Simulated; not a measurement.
## Run report: CH$_{7}$AlN, nudged elastic band

The run: nudged elastic band of CH$_{7}$AlN, multiplicity 2. Method and program: UKS B3LYP/6-31G*.

One setting was made poor on purpose. It belongs to a series of runs on one base structure; here: band between the two ends.

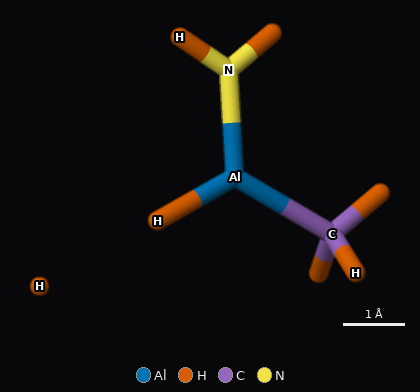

*The starting structure (stick view, seen at a tilt). Sticks mark near contacts.*

Summary

```json
{"quantity": "outcome", "value": "converged"}
{"quantity": "highest image above the start", "value": "0.015 eV"}
{"quantity": "highest image above the end", "value": "0.944 eV"}
{"quantity": "hardware", "value": "1 thread of Intel Xeon @ 2.90GHz (Ice Lake), 192 GiB of memory available, shared host"}
{"quantity": "wall time", "value": "5.7 min"}
{"quantity": "peak memory", "value": "0.18 GiB"}
```

A deliberately poor setting: loose force. Whether the highest image is a saddle point, and of what order, was not checked.

The input
```yaml
crystal:
  periodic: [false, false, false]
  atoms:
    - { symbol: Al, position_ang: [0.013591, -0.045941, -0.133931] }
    - { symbol: H, position_ang: [-0.064148, -0.24581, 1.444029] }
    - { symbol: C, position_ang: [1.697708, 0.068695, -1.138551] }
    - { symbol: H, position_ang: [2.261593, -0.871892, -1.069768] }
    - { symbol: H, position_ang: [1.546962, 0.283229, -2.203691] }
    - { symbol: H, position_ang: [2.35061, 0.852801, -0.731938] }
    - { symbol: "N", position_ang: [-1.555134, 0.067115, -0.976981] }
    - { symbol: H, position_ang: [-2.455148, 0.014928, -0.514809] }
    - { symbol: H, position_ang: [-1.682389, 0.192705, -1.973999] }
    - { symbol: H, position_ang: [-0.233045, -0.31593, 3.973839] }
magnetization:
  spin_polarized: true
  initial_magnetization: 1
basis:
  gaussian: { orbitals: "6-31G*" }
hamiltonian:
  xc: b3lyp
neb:
  order_check: false
  images: 9
  f_tol: 0.2
  max_iterations: 36
  final_atoms:
    - { symbol: Al, position_ang: [-0.16445353, -0.75694971, -0.61710568] }
    - { symbol: H, position_ang: [0.1358917, -0.18437212, 3.05627913] }
    - { symbol: C, position_ang: [1.60718232, -0.01514058, -1.13814102] }
    - { symbol: H, position_ang: [2.21710288, -0.77574206, -1.64048215] }
    - { symbol: H, position_ang: [1.48929953, 0.83664083, -1.8205325] }
    - { symbol: H, position_ang: [2.16791215, 0.32308333, -0.25885748] }
    - { symbol: "N", position_ang: [-1.62790768, -0.03791133, -1.36616769] }
    - { symbol: H, position_ang: [-2.57841214, -0.33404573, -1.17864083] }
    - { symbol: H, position_ang: [-1.62644276, 0.72825184, -2.03272711] }
    - { symbol: H, position_ang: [0.26042753, 0.21608554, 3.67057534] }
  initial_path:
    images:
      - { positions_ang: [[0.013591, -0.045941, -0.133931], [-0.064148, -0.24581, 1.444029], [1.697708, 0.068695, -1.138551], [2.261593, -0.871892, -1.069768], [1.546962, 0.283229, -2.203691], [2.35061, 0.852801, -0.731938], [-1.555134, 0.067115, -0.976981], [-2.455148, 0.014928, -0.514809], [-1.682389, 0.192705, -1.973999], [-0.233045, -0.31593, 3.973839]] }
      - { positions_ang: [[0.01095595, -0.03700204, -0.10709831], [-0.05078332, -0.19782158, 1.51726823], [1.69920258, 0.05593008, -1.10821764], [2.21662895, -0.90555229, -1.08784787], [1.55084766, 0.32959823, -2.15551522], [2.37536463, 0.790857, -0.66448397], [-1.57680275, 0.05323099, -0.97312417], [-2.43022475, -0.15213049, -0.5839177], [-1.72892773, 0.31719793, -1.89597879], [-0.18566122, -0.25440783, 3.73311545]] }
      - { positions_ang: [[0.0083209, -0.02806309, -0.08026562], [-0.03741863, -0.14983315, 1.59050746], [1.70069717, 0.04316515, -1.07788428], [2.17166489, -0.93921259, -1.10592774], [1.55473332, 0.37596745, -2.10733945], [2.40011927, 0.72891301, -0.59702994], [-1.5984715, 0.03934698, -0.96926734], [-2.40530151, -0.31918897, -0.65302641], [-1.77546647, 0.44169087, -1.81795857], [-0.13827743, -0.19288566, 3.4923919]] }
      - { positions_ang: [[0.00568585, -0.01912413, -0.05343293], [-0.02405395, -0.10184473, 1.66374668], [1.70219175, 0.03040023, -1.04755093], [2.12670084, -0.97287288, -1.12400761], [1.55861898, 0.42233668, -2.05916367], [2.4248739, 0.66696901, -0.52957591], [-1.62014026, 0.02546297, -0.96541051], [-2.38037826, -0.48624746, -0.72213511], [-1.8220052, 0.5661838, -1.73993836], [-0.09089365, -0.13136349, 3.25166836]] }
      - { positions_ang: [[0.0030508, -0.01018518, -0.02660024], [-0.01068926, -0.05385631, 1.73698591], [1.70368633, 0.01763531, -1.01721757], [2.08173678, -1.00653318, -1.14208748], [1.56250463, 0.46870591, -2.0109879], [2.44962854, 0.60502501, -0.46212188], [-1.64180901, 0.01157896, -0.96155368], [-2.35545502, -0.65330595, -0.79124382], [-1.86854394, 0.69067674, -1.66191814], [-0.04350986, -0.06984132, 3.01094481]] }
      - { positions_ang: [[0.00041575, -0.00124622, 0.00023245], [0.00267542, -0.00586788, 1.81022514], [1.70518092, 0.00487039, -0.98688421], [2.03677273, -1.04019347, -1.16016736], [1.56639029, 0.51507513, -1.96281212], [2.47438317, 0.54308102, -0.39466785], [-1.66347776, -0.00230505, -0.95769686], [-2.33053177, -0.82036443, -0.86035252], [-1.91508267, 0.81516967, -1.58389793], [0.00387392, -0.00831915, 2.77022126]] }
      - { positions_ang: [[-0.03255811, -0.15238692, -0.12323518], [0.02931868, -0.04156873, 2.05943594], [1.6855812, 0.00086819, -1.01713557], [2.07283876, -0.98730319, -1.25623031], [1.55097214, 0.57938827, -1.9343562], [2.41308897, 0.49908148, -0.36750578], [-1.65636374, -0.0094263, -1.03939102], [-2.38010785, -0.72310069, -0.92401018], [-1.85735469, 0.79778611, -1.67366376], [0.05518464, 0.03656178, 2.95029208]] }
      - { positions_ang: [[-0.06553196, -0.30352762, -0.2467028], [0.05596193, -0.07726958, 2.30864673], [1.66598148, -0.003134, -1.04738694], [2.10890479, -0.93441291, -1.35229327], [1.53555399, 0.64370141, -1.90590027], [2.35179476, 0.45508194, -0.3403437], [-1.64924973, -0.01654756, -1.12108519], [-2.42968392, -0.62583695, -0.98766785], [-1.79962671, 0.78040254, -1.7634296], [0.10649537, 0.08144272, 3.13036289]] }
      - { positions_ang: [[-0.09850582, -0.45466832, -0.37017043], [0.08260519, -0.11297043, 2.55785753], [1.64638176, -0.0071362, -1.0776383], [2.14497082, -0.88152262, -1.44835623], [1.52013584, 0.70801455, -1.87744435], [2.29050056, 0.4110824, -0.31318163], [-1.64213571, -0.02366882, -1.20277935], [-2.47925999, -0.52857321, -1.05132551], [-1.74189872, 0.76301897, -1.85319544], [0.15780609, 0.12632366, 3.31043371]] }
      - { positions_ang: [[-0.13147968, -0.60580901, -0.49363805], [0.10924844, -0.14867128, 2.80706833], [1.62678204, -0.01113839, -1.10788966], [2.18103685, -0.82863234, -1.54441919], [1.50471769, 0.77232769, -1.84898842], [2.22920636, 0.36708287, -0.28601956], [-1.63502169, -0.03079008, -1.28447352], [-2.52883607, -0.43130947, -1.11498317], [-1.68417074, 0.74563541, -1.94296128], [0.20911681, 0.1712046, 3.49050452]] }
      - { positions_ang: [[-0.16445353, -0.75694971, -0.61710568], [0.1358917, -0.18437212, 3.05627913], [1.60718232, -0.01514058, -1.13814102], [2.21710288, -0.77574206, -1.64048215], [1.48929953, 0.83664083, -1.8205325], [2.16791215, 0.32308333, -0.25885748], [-1.62790768, -0.03791133, -1.36616769], [-2.57841214, -0.33404573, -1.17864083], [-1.62644276, 0.72825184, -2.03272711], [0.26042753, 0.21608554, 3.67057534]] }
```

Run as:
```bash
dft run input.yaml --threads 1 --pin off --max-ram 2048MiB --backend cpu --events-out ev --progress --plain --runs-dir out
```

Log
```
Engine: dft, x86_64-unknown-linux-gnu
Functional definition: B3LYP
  parameter a0 = 0.2
  parameter ax = 0.72
  parameter ac = 0.81
  exchange = (1 - a0 - ax)*slater_x + ax*b88_x + a0*exact_x
  correlation = (1 - ac)*vwn_rpa_c + ac*lyp_c
734 factors; integrals over basis functions are off by at most 5.8e-4 eV
mean field evaluation 1: about -9225.3262 eV, gradient 5.1e1 eV
mean field evaluation 2: about -9189.6662 eV, gradient 8.2e1 eV
mean field evaluation 4: about -9236.2701 eV, gradient 6.7e0 eV
mean field evaluation 8: about -9236.5558 eV, gradient 3.1e-1 eV
mean field evaluation 16: about -9236.5565 eV, gradient 9.7e-5 eV
mean field -9236.55652485 eV, -339.4371915253 hartree, gradient 2.2e-5 eV, S^2 0.750155; 0 other end points of the search recorded, 0 dependent functions left out
the calculation of the forces begins
reference -9236.55679365 eV, -339.4372014036 hartree; 17, 16 occupied and 46, 47 virtual orbitals, 734 factors
734 factors; integrals over basis functions are off by at most 9.0e-4 eV
mean field evaluation 32: about -9237.4861 eV, gradient 4.9e-5 eV
mean field -9237.48605958 eV, -339.4713512965 hartree, gradient 4.9e-5 eV, S^2 0.752012; 0 other end points of the search recorded, 0 dependent functions left out
[... from here on the field's lines of each further geometry are left out, up to the last ...]
NEB iter   1: max|band force component| = 4.695e0 eV/Å  barrier→ = 0.4621 eV  barrier← = 1.3916 eV  Δτ_max = 0.2000 Å  (307 SCF iters)
NEB iter   2: max|band force component| = 1.494e0 eV/Å  barrier→ = 0.1224 eV  barrier← = 1.0519 eV  Δτ_max = 0.2000 Å  (265 SCF iters)
NEB iter   3: max|band force component| = 9.954e0 eV/Å  barrier→ = 0.1984 eV  barrier← = 1.1279 eV  Δτ_max = 0.0993 Å  (260 SCF iters)
NEB iter   4: max|band force component| = 6.640e-1 eV/Å  barrier→ = 0.0269 eV  barrier← = 0.9564 eV  Δτ_max = 0.2000 Å  (249 SCF iters)
NEB iter   5: max|band force component| = 4.725e-1 eV/Å  barrier→ = 0.0138 eV  barrier← = 0.9433 eV  CI = image 2  Δτ_max = 0.2000 Å  (249 SCF iters)
NEB iter   6: max|band force component| = 4.481e-1 eV/Å  barrier→ = 0.0225 eV  barrier← = 0.9520 eV  CI = image 2  Δτ_max = 0.1147 Å  (252 SCF iters)
NEB iter   7: max|band force component| = 2.949e-1 eV/Å  barrier→ = 0.0192 eV  barrier← = 0.9487 eV  CI = image 2  Δτ_max = 0.1565 Å  (242 SCF iters)
NEB iter   8: max|band force component| = 2.136e-1 eV/Å  barrier→ = 0.0163 eV  barrier← = 0.9459 eV  CI = image 2  Δτ_max = 0.1994 Å  (245 SCF iters)
the calculation of the forces begins
reference -9237.48566770 eV, -339.4713368955 hartree; 17, 16 occupied and 46, 47 virtual orbitals, 734 factors
734 factors; integrals over basis functions are off by at most 5.9e-4 eV
mean field evaluation 800: about -9236.5417 eV, gradient 1.2e-4 eV
mean field -9236.54170002 eV, -339.4366467228 hartree, gradient 4.1e-5 eV, S^2 0.752755; 1 other end points of the search recorded, 0 dependent functions left out
the calculation of the forces begins
reference -9236.54195044 eV, -339.4366559258 hartree; 17, 16 occupied and 46, 47 virtual orbitals, 734 factors
NEB iter   9: max|band force component| = 1.930e-1 eV/Å  barrier→ = 0.0148 eV  barrier← = 0.9444 eV  CI = image 2  Δτ_max = 0.0000 Å  (499 SCF iters)
```

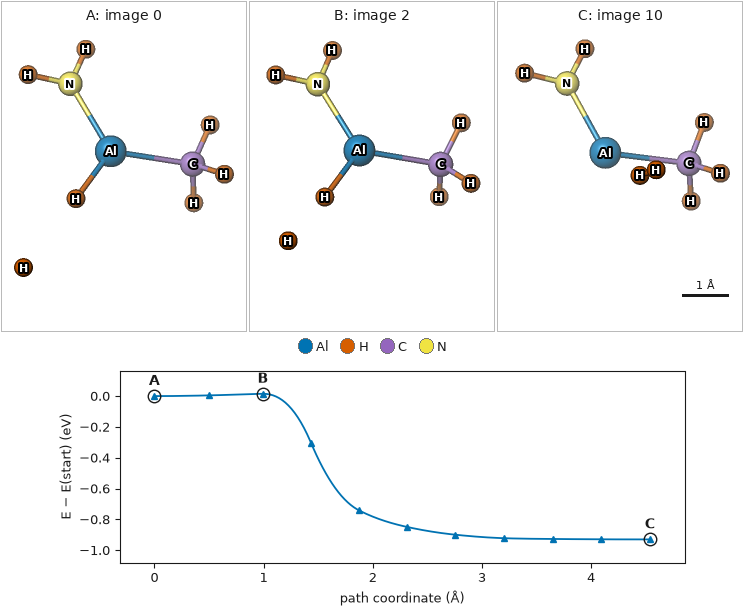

*Images of the last band (counted from 0; ball-and-stick, seen at a tilt) above the energy along the path; the line is a cubic interpolation that uses the forces.*

The highest image is number 2, 0.015 eV above the start and 0.944 eV above the end (the climbing image); the end lies 0.930 eV below the start. The path is 4.54 Å long. The band converged in 9 iterations.

```
Total energy: -9236.54195044 eV, -339.4366559258 hartree
Atom 0 at     0.017343    -0.013565    -0.043280 Å, force    -0.017168     0.004865    -0.028413 eV/Å
Atom 1 at    -0.063796    -0.139209     1.577557 Å, force     0.002925    -0.005513    -0.014458 eV/Å
Atom 2 at     1.700908     0.074498    -1.055906 Å, force    -0.035518     0.005201     0.012702 eV/Å
Atom 3 at     2.152337    -0.921891    -1.149772 Å, force     0.014156    -0.001446     0.001251 eV/Å
Atom 4 at     1.557303     0.465248    -2.070706 Å, force     0.004719    -0.007262     0.008198 eV/Å
Atom 5 at     2.439038     0.710735    -0.552550 Å, force     0.005279     0.000205    -0.005957 eV/Å
Atom 6 at    -1.557144     0.025658    -0.883085 Å, force     0.003835     0.004693     0.011345 eV/Å
Atom 7 at    -2.454687    -0.029526    -0.417047 Å, force    -0.005161    -0.003374     0.027692 eV/Å
Atom 8 at    -1.693950     0.106344    -1.883624 Å, force     0.027845     0.001505    -0.011737 eV/Å
Atom 9 at    -0.216751    -0.278393     3.152612 Å, force    -0.000912     0.001125    -0.000622 eV/Å
Dipole moment:    -0.119488     0.025610    -0.370020 e Å
this run last wrote the band of iteration 9 to [file]
```

The last band as extended XYZ (Å, eV, eV/Å)
```
10
Properties=species:S:1:pos:R:3:forces:R:3 image=0 energy=-9236.55652
Al    0.0136   -0.0459   -0.1339   -0.0036   0.0006  -0.0048
H    -0.0641   -0.2458    1.4440    0.0009   0.0012   0.0027
C     1.6977    0.0687   -1.1386    0.0121  -0.0063  -0.0084
H     2.2616   -0.8719   -1.0698   -0.0066   0.0197  -0.0018
H     1.5470    0.2832   -2.2037    0.0060  -0.0038   0.0190
H     2.3506    0.8528   -0.7319   -0.0116  -0.0125  -0.0090
N    -1.5551    0.0671   -0.9770   -0.0006   0.0023   0.0037
H    -2.4551    0.0149   -0.5148    0.0012  -0.0031  -0.0006
H    -1.6824    0.1927   -1.9740    0.0023   0.0022   0.0004
H    -0.2330   -0.3159    3.9738   -0.0002  -0.0003  -0.0012
10
Properties=species:S:1:pos:R:3:forces:R:3 image=1 energy=-9236.55213
Al    0.0134   -0.0300   -0.1009   -0.0430  -0.0387  -0.0327
H    -0.0652   -0.2138    1.4788    0.0047   0.0097   0.0526
C     1.7018    0.0739   -1.0979   -0.0236   0.0203  -0.0131
H     2.1752   -0.9145   -1.1655    0.0075  -0.0067  -0.0012
H     1.5703    0.4435   -2.1216    0.0128  -0.0043  -0.0055
H     2.4217    0.7318   -0.5951    0.0024   0.0058  -0.0050
N    -1.5636    0.0352   -0.9353    0.0612   0.0064  -0.0040
H    -2.4581   -0.0336   -0.4666   -0.0267  -0.0039   0.0349
H    -1.7030    0.1362   -1.9327    0.0063   0.0132  -0.0406
H    -0.2121   -0.2288    3.6112   -0.0016  -0.0017   0.0146
10
Properties=species:S:1:pos:R:3:forces:R:3 image=2 energy=-9236.54170
Al    0.0173   -0.0136   -0.0433   -0.0172   0.0049  -0.0284
H    -0.0638   -0.1392    1.5776    0.0029  -0.0055  -0.0145
C     1.7009    0.0745   -1.0559   -0.0355   0.0052   0.0127
H     2.1523   -0.9219   -1.1498    0.0142  -0.0014   0.0013
H     1.5573    0.4652   -2.0707    0.0047  -0.0073   0.0082
H     2.4390    0.7107   -0.5525    0.0053   0.0002  -0.0060
N    -1.5571    0.0257   -0.8831    0.0038   0.0047   0.0113
H    -2.4547   -0.0295   -0.4170   -0.0052  -0.0034   0.0277
H    -1.6940    0.1063   -1.8836    0.0278   0.0015  -0.0117
H    -0.2168   -0.2784    3.1526   -0.0009   0.0011  -0.0006
10
Properties=species:S:1:pos:R:3:forces:R:3 image=3 energy=-9236.86046
Al    0.0173   -0.0191   -0.0543    0.0557   0.0227  -0.0863
H    -0.0955   -0.1831    1.9059   -0.2061  -0.1932   1.7746
C     1.7116    0.0816   -1.0623   -0.0122  -0.0137  -0.0495
H     2.1572   -0.9165   -1.1553    0.0281  -0.0132  -0.0170
H     1.5596    0.4806   -2.0718    0.0277   0.0170  -0.0541
H     2.4412    0.7153   -0.5463    0.0225   0.0166  -0.0129
N    -1.5604    0.0292   -0.8916   -0.0851   0.0077  -0.0804
H    -2.4571   -0.0301   -0.4226    0.0136  -0.0006  -0.0157
H    -1.6980    0.1201   -1.8932   -0.0019   0.0004  -0.0004
H    -0.1953   -0.2780    2.8655    0.1578   0.1563  -1.4583
10
Properties=species:S:1:pos:R:3:forces:R:3 image=4 energy=-9237.29798
Al    0.0252   -0.0139   -0.1430   -0.0681  -0.0172  -0.1010
H    -0.1240   -0.2263    2.2634   -0.0425  -0.0107   0.3143
C     1.7332    0.0832   -1.1369   -0.0244   0.1132   0.0008
H     2.1867   -0.9117   -1.1990    0.0469  -0.0483  -0.0552
H     1.6001    0.4790   -2.1499    0.0539  -0.0089  -0.0734
H     2.4355    0.7306   -0.5965    0.0070  -0.0227  -0.0711
N    -1.5725    0.0378   -0.9568    0.0404   0.0041  -0.0968
H    -2.4593   -0.0274   -0.4716   -0.0028   0.0010   0.0210
H    -1.7321    0.1190   -1.9552   -0.0081   0.0114  -0.0661
H    -0.2121   -0.2703    3.0199   -0.0024  -0.0220   0.1275
10
Properties=species:S:1:pos:R:3:forces:R:3 image=5 energy=-9237.40536
Al    0.0225   -0.0889   -0.2120   -0.0377  -0.0238  -0.1059
H    -0.1395   -0.2320    2.5376   -0.0138   0.0132   0.1005
C     1.7376    0.0685   -1.1997   -0.0043   0.0811   0.0198
H     2.2255   -0.9112   -1.2601    0.0295  -0.0227  -0.0323
H     1.6050    0.4580   -2.2166    0.0023  -0.0133  -0.0130
H     2.4184    0.7379   -0.6574   -0.0080  -0.0306  -0.0574
N    -1.5661    0.0321   -1.0391   -0.1903   0.0119  -0.0327
H    -2.4455   -0.0373   -0.5347    0.0934  -0.0104  -0.0187
H    -1.7630    0.1693   -2.0270    0.1329   0.0081   0.0301
H    -0.2144   -0.1965    3.2833   -0.0040  -0.0136   0.1095
10
Properties=species:S:1:pos:R:3:forces:R:3 image=6 energy=-9237.45562
Al    0.0131   -0.2741   -0.2808    0.0263   0.0062  -0.0524
H    -0.1519   -0.2435    2.7543    0.0058  -0.0098  -0.0620
C     1.7228    0.0499   -1.2461   -0.0313   0.0195   0.0049
H     2.2725   -0.8920   -1.3538    0.0514  -0.0128  -0.0180
H     1.5689    0.4766   -2.2455   -0.0292  -0.0099   0.0073
H     2.3596    0.7365   -0.6742   -0.0020  -0.0232  -0.0157
N    -1.5578    0.0180   -1.0952    0.0120   0.0117   0.0707
H    -2.4487   -0.0733   -0.6216   -0.0345  -0.0314  -0.0377
H    -1.6999    0.3273   -2.0502    0.0117   0.0321  -0.0536
H    -0.1981   -0.1254    3.4872   -0.0103   0.0177   0.1566
10
Properties=species:S:1:pos:R:3:forces:R:3 image=7 energy=-9237.47817
Al   -0.0041   -0.4783   -0.3744   -0.0444   0.0049  -0.0321
H    -0.1228   -0.2109    2.8902    0.0003  -0.0022   0.0145
C     1.7029    0.0166   -1.2645   -0.0150   0.0392  -0.0009
H     2.3126   -0.8722   -1.4588    0.0348  -0.0200  -0.0085
H     1.5227    0.5277   -2.2190   -0.0068  -0.0036   0.0003
H     2.2919    0.6847   -0.6239    0.0063  -0.0126  -0.0092
N    -1.5534    0.0151   -1.1367    0.0589  -0.0372   0.0591
H    -2.4629   -0.1847   -0.7377   -0.0243   0.0128  -0.0411
H    -1.6531    0.5213   -2.0106   -0.0099   0.0121  -0.0036
H    -0.1532   -0.0194    3.6095    0.0002   0.0066   0.0217
10
Properties=species:S:1:pos:R:3:forces:R:3 image=8 energy=-9237.48322
Al   -0.0339   -0.6702   -0.4874   -0.0242  -0.0073   0.0037
H    -0.0700   -0.2267    2.9085    0.0002   0.0066   0.0147
C     1.6820   -0.0089   -1.2459   -0.0238   0.0050   0.0057
H     2.3281   -0.8424   -1.5428    0.0188  -0.0015  -0.0080
H     1.5042    0.6227   -2.1257    0.0066   0.0022  -0.0009
H     2.2305    0.5825   -0.5025    0.0074  -0.0011  -0.0058
N    -1.5637   -0.0059   -1.1499    0.0105  -0.0036  -0.0138
H    -2.4921   -0.2670   -0.8392    0.0087   0.0035  -0.0028
H    -1.6252    0.6779   -1.8981   -0.0061   0.0000   0.0061
H    -0.0793    0.1379    3.5574    0.0019  -0.0039   0.0012
10
Properties=species:S:1:pos:R:3:forces:R:3 image=9 energy=-9237.48541
Al   -0.0898   -0.7331   -0.5535   -0.0069  -0.0017   0.0000
H     0.0129   -0.1952    2.9639    0.0009   0.0013   0.0046
C     1.6499   -0.0143   -1.1980    0.0066  -0.0006  -0.0059
H     2.2632   -0.8080   -1.6414   -0.0019   0.0039   0.0021
H     1.4953    0.7647   -1.9558   -0.0009  -0.0020   0.0025
H     2.2265    0.4192   -0.3721   -0.0011  -0.0011  -0.0003
N    -1.5923   -0.0316   -1.2387   -0.0181   0.0082  -0.0103
H    -2.5328   -0.3149   -0.9899    0.0165  -0.0027   0.0020
H    -1.6249    0.7113   -1.9304    0.0042  -0.0045   0.0034
H     0.0726    0.2017    3.5902    0.0006  -0.0008   0.0019
10
Properties=species:S:1:pos:R:3:forces:R:3 image=10 energy=-9237.48606
Al   -0.1645   -0.7570   -0.6171   -0.0025   0.0055  -0.0027
H     0.1359   -0.1844    3.0563    0.0019   0.0054   0.0094
C     1.6072   -0.0151   -1.1381    0.0008  -0.0004  -0.0018
H     2.2171   -0.7757   -1.6405   -0.0005   0.0018   0.0015
H     1.4893    0.8366   -1.8205   -0.0002  -0.0029   0.0017
H     2.1679    0.3231   -0.2589   -0.0004  -0.0002  -0.0018
N    -1.6279   -0.0379   -1.3662   -0.0005   0.0024   0.0010
H    -2.5784   -0.3340   -1.1786    0.0019   0.0004  -0.0023
H    -1.6264    0.7283   -2.0327    0.0014  -0.0059   0.0038
H     0.2604    0.2161    3.6706   -0.0019  -0.0061  -0.0088
```
